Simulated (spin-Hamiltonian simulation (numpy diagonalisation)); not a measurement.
# Muon spin polarisation beside ¹H nuclei

Without an applied field, a muon's spin precesses in the fields of nearby nuclear moments. The curve is computed for a muon at rest with one ¹H nucleus 0.90 Å away, averaged over a powder.

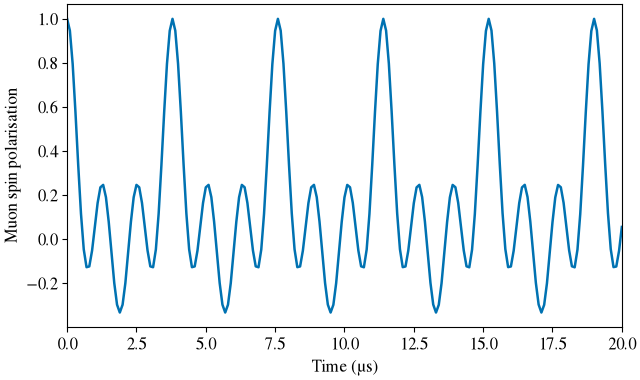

The polarisation first falls to −0.13 at 0.7 µs. Three frequencies in the ratio 1 : 2 : 3 make up the signal, 0.263, 0.526 and 0.789 MHz. The middle one is the dipolar frequency (μ₀/4π) h γ_μ γ_n / r³ with both γ in Hz/T, so the distance follows from it: 0.90 Å. For this arrangement of nuclei a share of 0.17 doesn't oscillate.
